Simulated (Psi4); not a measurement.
# UM06-2X/def2-TZVPD (core potential, sweep point 7) run of SbClF (SMILES [F][Sb][Cl])

Aim: the vertical electron affinity of SbClF at UM06-2X/def2-TZVPD (core potential, sweep point 7), from 2 runs. Input form: a Python script.

The results are computed with Psi4 1.11.

4 further runs of the same task are left out: 4 set aside as unsound or not needed.

### 1 The system as given

SbClF has 3 atoms, charge 0, and is taken as a doublet. SMILES: `[F][Sb][Cl]`. The coordinates come from a PBE0-D4/def2-TZVP relaxation.

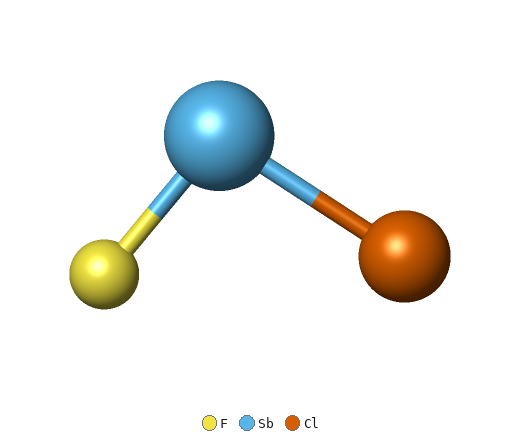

Viewed from a chosen angle; fluorine yellow, antimony blue, chlorine orange.

### 2 The energy at UM06-2X/def2-TZVPD (core potential, sweep point 7)

calc.py reads:

```python
import psi4

psi4.set_memory(1600000000)
psi4.set_num_threads(1)
psi4.set_output_file('run.log', False)

molecule = psi4.geometry("""
0 2
F     -1.66050235     2.32776464    -0.65686880
Sb    -1.13553643    -1.24400671    -0.69390743
Cl     2.77544076    -1.20602321     1.32564288
units au
symmetry c1
""")

options = {'basis': 'def2-TZVPD', 'reference': 'uks', 'puream': True, 'scf_type': 'pk', 'dft_radial_points': 150, 'dft_spherical_points': 974, 'maxiter': 150}
psi4.set_options(options)

E = psi4.energy("m06-2x")
print('E =', round(E, 9))
```

On the command line:

```
$ python calc.py
```

run.log:

```text
[...]
    !!!  WARNING: ECP capability is in beta. Please check occupations closely.  !!!
[...]
  Running in c1 symmetry.
[...]
  Nuclear repulsion =  171.629092775516796
[...]
  Multiplicity = 2
[...]
  Nalpha       = 25
  Nbeta        = 24
[...]
    Number of basis functions: 142
[...]
   @UKS iter   1:  -800.05095610411809   -1.43451e+00   5.47230e-03 DIIS/ADIIS
[...]
   @UKS iter  10:  -800.28939276900326   -8.98116e-08   5.98739e-07 DIIS
[...]
   @S^2 Observed:                7.597081197E-01
[...]
    Orbital Energies [Eh]
    ---------------------
    Alpha Occupied:
       1A   -102.641009     2A    -25.220577     3A     -9.804266
       4A     -7.524470     5A     -7.522603     6A     -7.521687
       7A     -6.018587     8A     -4.218985     9A     -4.216063
      10A     -4.214953    11A     -1.510674    12A     -1.503223
      13A     -1.500807    14A     -1.498572    15A     -1.497439
      16A     -1.288515    17A     -0.919058    18A     -0.656643
      19A     -0.518933    20A     -0.515588    21A     -0.504630
      22A     -0.413706    23A     -0.407981    24A     -0.393670
      25A     -0.274317
    Alpha Virtual:
[...]
  @UKS Final Energy:  -800.28939276900326
   => Energetics <=
    Nuclear Repulsion Energy =            171.6290927755167957
    One-Electron Energy =               -1537.0273579921483815
    Two-Electron Energy =                 592.8911469752617904
    DFT Exchange-Correlation Energy =     -27.7822745276333229
    Empirical Dispersion Energy =           0.0000000000000000
    VV10 Nonlocal Energy =                  0.0000000000000000
    Total Energy =                       -800.2893927690032569
[...]
 Multipole Moments:
 ------------------------------------------------------------------------------------
     Multipole            Electronic (a.u.)      Nuclear  (a.u.)        Total (a.u.)
 ------------------------------------------------------------------------------------
 L = 1.  Multiply by 2.5417464519 to convert [e a0] to [Debye]
 Dipole X            :        -30.7603368           30.0452312           -0.7151056
 Dipole Y            :        -14.3948883           13.4444810           -0.9504073
 Dipole Z            :          0.0000023           -0.0000000            0.0000023
 Magnitude           :                                                    1.1893906
[...]
```

Standard output:

```text
E = -800.289392769
```

It took 60 s on 1 thread of Intel Xeon 6975P-C (Granite Rapids), shared host; peak memory 1.2 GiB.

### 3 The singlet anion, same level

calc.py reads:

```python
import psi4

psi4.set_memory('1600 MB')
psi4.set_num_threads(1)
psi4.set_output_file('run.log', False)

mol = psi4.geometry("""
-1 1
F     -1.66050235     2.32776464    -0.65686880
Sb    -1.13553643    -1.24400671    -0.69390743
Cl     2.77544076    -1.20602321     1.32564288
units bohr
symmetry c1
""")

psi4.set_options(dict(puream=True, scf_type='pk', dft_radial_points=150, dft_spherical_points=974))

energy_value, wavefunction = psi4.energy('m06-2x/def2-TZVPD', return_wfn=True)
print('E =', round(energy_value, 9))
for k, v in sorted(psi4.core.scalar_variables().items()):
    print(f'{k:45s} {v:18.10f}')
```

On the command line:

```
$ python calc.py
```

run.log:

```text
[...]
    !!!  WARNING: ECP capability is in beta. Please check occupations closely.  !!!
[...]
  Running in c1 symmetry.
[...]
  Nuclear repulsion =  171.629092775516796
[...]
  Multiplicity = 1
[...]
  Nalpha       = 25
  Nbeta        = 25
[...]
    Number of basis functions: 142
[...]
   @RKS iter   1:  -799.92718026690193   -1.31074e+00   6.57199e-03 ADIIS/DIIS
[...]
   @RKS iter  10:  -800.33505346692357   -6.23245e-08   5.34458e-07 DIIS
[...]
    Orbital Energies [Eh]
    ---------------------
    Doubly Occupied:
       1A   -102.437312     2A    -25.007621     3A     -9.601652
       4A     -7.321934     5A     -7.319725     6A     -7.318989
       7A     -5.758939     8A     -3.963866     9A     -3.960291
      10A     -3.946992    11A     -1.259149    12A     -1.248672
      13A     -1.235710    14A     -1.233339    15A     -1.232758
      16A     -1.076152    17A     -0.716773    18A     -0.418631
      19A     -0.309073    20A     -0.306173    21A     -0.291214
      22A     -0.210752    23A     -0.207842    24A     -0.179694
      25A     -0.013159
[...]
  @RKS Final Energy:  -800.33505346692357
   => Energetics <=
    Nuclear Repulsion Energy =            171.6290927755167957
    One-Electron Energy =               -1548.0872248579184998
    Two-Electron Energy =                 604.0241144055019049
    DFT Exchange-Correlation Energy =     -27.9010357900237018
    Empirical Dispersion Energy =           0.0000000000000000
    VV10 Nonlocal Energy =                  0.0000000000000000
    Total Energy =                       -800.3350534669235685
[...]
 Multipole Moments:
 ------------------------------------------------------------------------------------
     Multipole            Electronic (a.u.)      Nuclear  (a.u.)        Total (a.u.)
 ------------------------------------------------------------------------------------
 L = 1.  Multiply by 2.5417464519 to convert [e a0] to [Debye]
 Dipole X            :        -30.4391448           30.0452312           -0.3939135
 Dipole Y            :        -13.9115009           13.4444810           -0.4670199
 Dipole Z            :          0.0000315           -0.0000000            0.0000315
 Magnitude           :                                                    0.6109627
[...]
```

Standard output:

```text
E = -800.335053467
CURRENT ENERGY                                   -800.3350534669
CURRENT REFERENCE ENERGY                         -800.3350534669
DD SOLVATION ENERGY                                 0.0000000000
DFT FUNCTIONAL TOTAL ENERGY                      -800.3350534669
DFT TOTAL ENERGY                                 -800.3350534669
DFT VV10 ENERGY                                     0.0000000000
DFT XC ENERGY                                     -27.9010357900
GRID ELECTRONS ALPHA                               25.0000000393
GRID ELECTRONS BETA                                25.0000000393
GRID ELECTRONS TOTAL                               50.0000000785
NUCLEAR REPULSION ENERGY                          171.6290927755
ONE-ELECTRON ENERGY                             -1548.0872248579
PCM POLARIZATION ENERGY                             0.0000000000
PE ENERGY                                           0.0000000000
SCF ITERATION ENERGY                             -800.3350534669
SCF ITERATIONS                                     10.0000000000
SCF TOTAL ENERGY                                 -800.3350534669
TWO-ELECTRON ENERGY                               604.0241144055
XC GRID RADIAL POINTS                             150.0000000000
XC GRID SPHERICAL POINTS                          974.0000000000
XC GRID TOTAL POINTS                           419631.0000000000
```

It took 42 s on 1 thread of Intel Xeon 6975P-C (Granite Rapids), shared host; peak memory 1.2 GiB.

### 4 Summary of results

At UM06-2X/def2-TZVPD (core potential, sweep point 7):

| quantity | value |
| --- | --- |
| doublet SbClF: total energy | -800.28939 Eh |
| doublet SbClF: dipole moment | 3.02 D |
| doublet SbClF: HOMO energy (highest over α and β) | -7.46 eV |
| doublet SbClF: LUMO energy (lowest over α and β) | -2.39 eV |
| doublet SbClF: ⟨S²⟩ | 0.760 |
| singlet anion: total energy | -800.33505 Eh |
| singlet anion: HOMO energy | -0.36 eV |
| singlet anion: LUMO energy | 3.69 eV |
| singlet anion: HOMO–LUMO gap (to an unbound level, set by the basis) | 4.05 eV |
| vertical electron affinity (to the singlet anion) | 1.242 eV |

In words: At fixed nuclei the extra electron is bound by 1.24 eV (29 kcal/mol).
